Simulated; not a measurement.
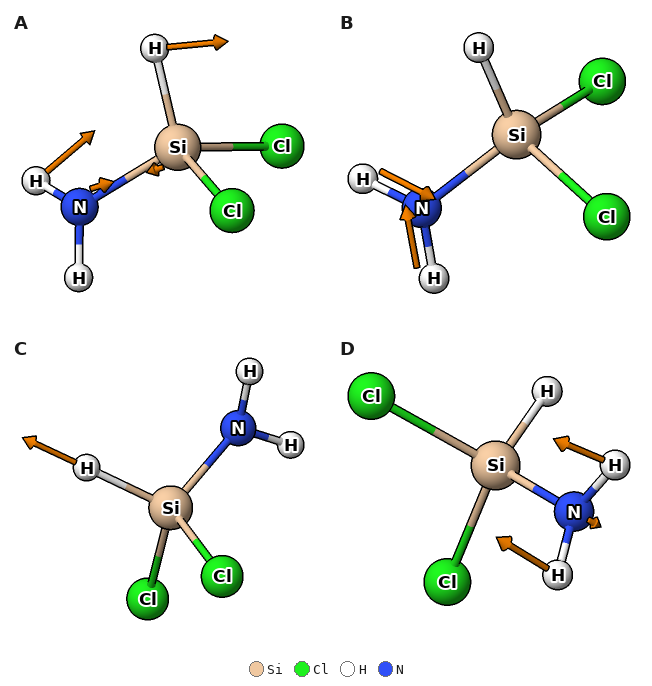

4 normal modes of one molecule or complex, as arrows. Harmonic vibrations computed with RKS PBE0-D4/def2-TZVP at a stationary point of the same level.

> Match the panels to the wavenumbers 392 cm⁻¹, 915 cm⁻¹, 2286 cm⁻¹, 3601 cm⁻¹.

A: 915 cm⁻¹
B: 3601 cm⁻¹, in-phase stretching of 2 N–H bonds
C: 2286 cm⁻¹, Si–H stretching
D: 392 cm⁻¹

A run of the PBE0-D4/def2-TZVP vibrational analysis behind this (7 atoms in its input) took 34 s on 8 threads of Arm Neoverse V2. The host was shared, and the program was a development build.
